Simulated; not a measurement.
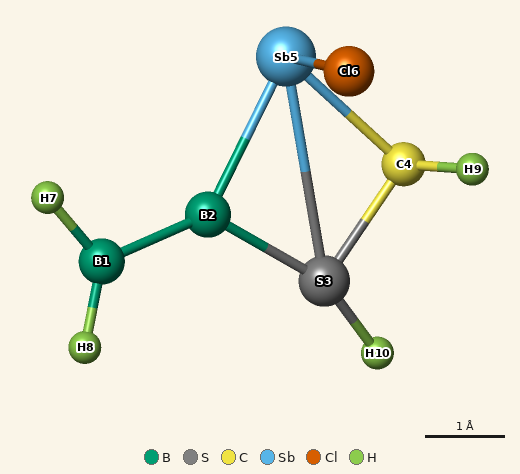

CH4B2ClSSb, before the relaxation. Style: ball-and-stick. Shown at a tilt.

The run was meant to prepare an end point of a later path (hydrogen shift) calculation, from a guessed geometry; whether the relaxed structure still is that end point isn't judged here.

Method: RKS PBE-D4/def2-SVP.

Input
```yaml
crystal:
  periodic: [false, false, false]
  atoms:
    - { symbol: B, position_ang: [-1.0227, -2.1787, -0.2665] }
    - { symbol: B, position_ang: [-0.1018, -0.7985, -0.3073] }
    - { symbol: S, position_ang: [1.4938, -0.304, 0.5823] }
    - { symbol: C, position_ang: [1.3954, 1.4462, 0.1574] }
    - { symbol: Sb, position_ang: [-0.3753, 1.2962, -1.0943] }
    - { symbol: Cl, position_ang: [-1.8729, 1.8165, 0.7381] }
    - { symbol: H, position_ang: [-2.0805, -2.1182, -0.8407] }
    - { symbol: H, position_ang: [-0.693, -3.0807, 0.3065] }
    - { symbol: H, position_ang: [1.1339, 2.067, 1.1067] }
    - { symbol: H, position_ang: [2.76765, -0.44903, 1.09287] }
basis:
  gaussian: { orbitals: def2-SVP }
hamiltonian:
  xc: pbe
  dispersion: d4
relax:
  f_tol: 0.02
  max_steps: 50
```

Run as
```bash
dft run input.yaml --threads 2 --pin off --max-ram 3072MiB --backend cpu --events-out ev --progress --plain --runs-dir out
```

Question: Where does the relaxation end?

Answer: The energy falls by 96.9 kcal/mol in 36 accepted moves (38 points after the start). The largest force component goes from 2.7 to 0.017 eV/Å. The line search rejected the trial steps at points 10, 31 of the run, counted from 0. H9 moves most after the best rigid fit: 2.02 Å. Largest moves by element: H 2.02 Å, S 1.19 Å, Sb 1.18 Å, Cl 1.12 Å, C 0.93 Å, B 0.67 Å. Among the contacts that change: B2–C4 2.738 → 1.494 Å, B1–Sb5 3.630 → 2.443 Å, S3–Sb5 2.977 → 3.303 Å, B2–S3 1.893 → 2.118 Å. New bonds form, among them: B2–C4 (2.74 → 1.49 Å). Bond angles that change, for instance: B2–S3–H10 157.6° → 91.2°, B1–B2–Sb5 135.6° → 71.7°, B2–S3–C4 95.6° → 43.6°.

Final geometry:

```xyz
10

B    -0.7940   -1.6126   -0.4639
B     0.5465   -0.7375   -0.1514
S     1.2197    0.2812    1.5792
C     1.0228    0.6771   -0.2214
Sb   -1.2768    0.7811   -0.5248
Cl   -1.8361    1.3587    1.7575
H    -1.0101   -1.8385   -1.6526
H    -1.3985   -2.2662    0.3650
H     1.7205    1.3754   -0.7035
H     2.4507   -0.3219    1.4910
```

The end point in the same view:

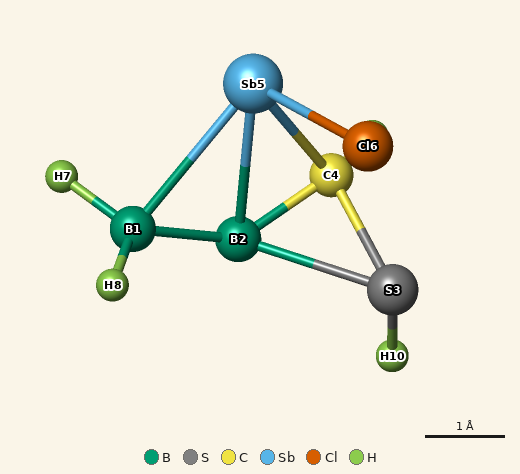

The PBE-D4/def2-SVP relaxation behind this (10 atoms in its input) took 99 s of wall time on 2 threads of Intel Xeon Platinum 8488C (Sapphire Rapids), with a peak memory of 0.21 GiB. The host was shared, so the time is rough. The program was a development build.
